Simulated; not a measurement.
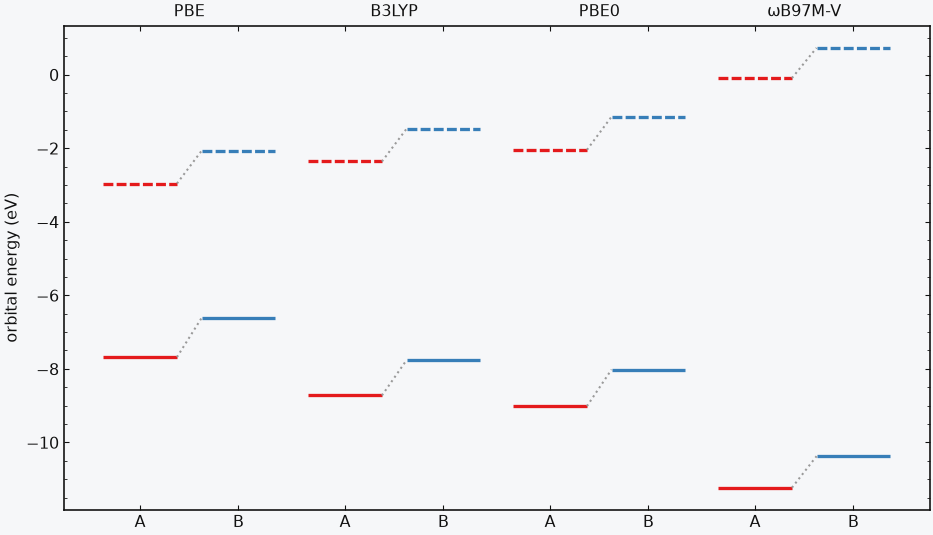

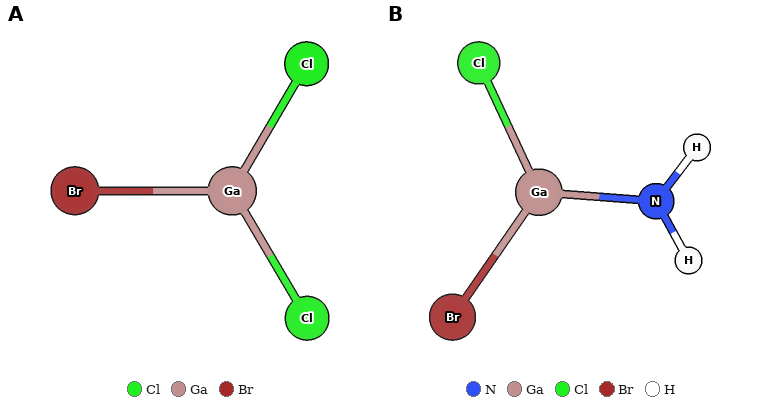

One change: A, GaBrCl₂ (SMILES [Cl][Ga]([Cl])[Br]), becomes B, GaNH₂BrCl (SMILES [NH2][Ga]([Cl])[Br]). Cl on Ga is replaced by NH₂. HOMO (solid) and LUMO (dashed) computed in def2-TZVPP at PBE0-D4/def2-TZVP geometries, both minima by their frequencies, gas phase. Empty levels above zero depend strongly on the basis.

**What does the change do to HOMO and LUMO?**

PBE: the HOMO rises by 1.06 eV, the LUMO rises by 0.89 eV, and the separation goes from 4.72 to 4.55 eV. B3LYP: the HOMO rises by 0.96 eV, the LUMO rises by 0.89 eV, and the separation goes from 6.36 to 6.29 eV. PBE0: the HOMO rises by 1.00 eV, the LUMO rises by 0.90 eV, and the separation goes from 6.97 to 6.88 eV. ωB97M-V: the HOMO rises by 0.86 eV, the LUMO rises by 0.82 eV, and the separation goes from 11.14 to 11.10 eV.

**Do the functionals agree on the effect?**

They agree on the direction for both levels; the HOMO shift lies between 0.86 and 1.06 eV and the LUMO shift between 0.82 and 0.90 eV, while the separations themselves differ by up to 6.6 eV between functionals.
